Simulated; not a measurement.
# MnNi3: one candidate of a structure search

Where does this trial cell of MnNi3 go when cell and atoms are let free?

Computed with an electronic-structure code (DFT PBE, scalar-relativistic, plane waves, PAW, unless a step's input says otherwise).

## (1) The system as given

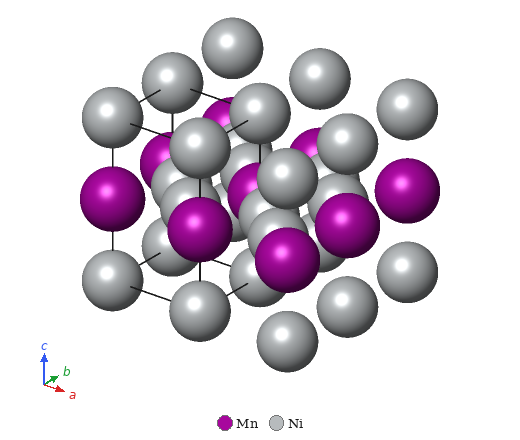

Start, viewed slightly off an axis; manganese purple, nickel light grey. 2×2×1 cells are drawn. Atoms on the faces are drawn again on the opposite ones.

Coordinates:

```
Mn Ni
1.0
     3.47500    0.00000    0.00000
    -1.73750    3.00944    0.00000
     0.00000    0.00000    3.94819
Mn Ni
1 3
Direct
  0.00000 0.00000 0.50000
  0.33333 0.66667 0.50000
  0.66667 0.33333 0.50000
  0.00000 0.00000 0.00000
```

A structure generator made this guess: random cell by space group and Wyckoff sites (P6/mmm, No. 191). Its size is a rough estimate.

## (2) A first look at the guess

File input.yaml:

```yaml
crystal:
  lattice:
    - [3.47500252, 0.0, 0.0]
    - [-1.73750126, 3.00944046, 0.0]
    - [0.0, 0.0, 3.94819427]
  atoms:
    - { symbol: Mn, position: [0.0, 0.0, 0.5], spin: 4.0 }
    - { symbol: Ni, position: [0.33333333, 0.66666667, 0.5], spin: 2.0 }
    - { symbol: Ni, position: [0.66666667, 0.33333333, 0.5], spin: 2.0 }
    - { symbol: Ni, position: [0.0, 0.0, 0.0], spin: 2.0 }
basis:
  ecutwfc: 420
kpoints:
  mp_grid: { grid: [6, 6, 4] }
hamiltonian:
  xc: pbe
scf:
  occupations: { method: gaussian, width: 0.1 }
  lower_state_search: "off"
output:
  forces: true
  stress: true
  eigenvalues: true
  populations: true
magnetization:
  spin_polarized: true
```

Run with:

```console
dft run input.yaml --threads 1 --pin off --max-ram 2560MiB --backend cpu --events-out ev --progress --plain --runs-dir out
```

Log (excerpt; [...] marks lines left out):

```text
Warning: RAYON_NUM_THREADS=1 ignored (pool sized by the plan → 1); use --threads N
[...]
Pseudopotentials: kind: paw
Pseudopotential: Mn, paw, valence charge 15, recommended cutoff 420 eV (normal), Mn.paw
Pseudopotential: Ni, paw, valence charge 18, recommended cutoff 420 eV (normal), Ni.paw
Functional definition: PBE
[...]
Crystal: 4 atoms, lattice volume = 41.289 Å³
Basis set: ecut = 420 eV, 799 PW (Γ), exchange–correlation on 48×48×54 points (8 copies of the dense FFT grid, shifted against one another)
Bands: 48, of which v1, the nominal top of the filled ones, is band 35 counted from 1 (34 counted from 0)
Symmetry: 24 space group operations
Space group: P6/mmm (ITA 191), of the structure as read, at distance tolerance 3.5e-5 Å
[...]
Fermi energy:    20.142504 eV
[...]
--- Forces (eV/Å), atoms counted from 1 ---
  atom   1  Mn     0.00000000     0.00000000     0.00000000
  atom   2  Ni    -0.00000000    -0.00000000     0.00000000
  atom   3  Ni     0.00000000     0.00000000     0.00000000
  atom   4  Ni     0.00000000     0.00000000     0.00000000
[...]
--- Stress (GPa, compression-positive) ---
      159.994124       0.000000       0.000000
        0.000000     159.994124       0.000000
        0.000000       0.000000      56.872650
  P = ⅓ Tr σ = 125.6203 GPa (1256.203 kbar)
--- Band table (eV; the first three rows and the last of 42) ---
[...]
--- Löwdin populations: 4 sites ---
  site symbol       q [e]    m [muB]
     0     Mn     15.2162     0.2142
     1     Ni     17.7799     0.0410
     2     Ni     17.7799     0.0410
     3     Ni     17.6550    -0.0157
  spilling = 0.008248 (of n_electrons = 69.000000)
```

Run time: 17 s. Hardware: 1 thread of Intel Xeon Platinum 8259CL at 2.50GHz (Skylake/Cascade Lake), shared host; peak memory 0.42 GiB.

Site by site:

```csv
atom,moment in the atom's sphere (μB),Löwdin electrons
Mn1,0.18,15.22
Ni2,0.04,17.78
Ni3,0.04,17.78
Ni4,-0.01,17.65
```

The Löwdin counts miss 0.57 of the 69 electrons, which the atomic orbitals do not span, so they are no charges.

Read-out: pressure 125.6 GPa, largest force 0.00 eV/Å, gap on this mesh none (metal). A guess like this is first relaxed loosely on the coarse mesh.

[end of part 1 of 4]
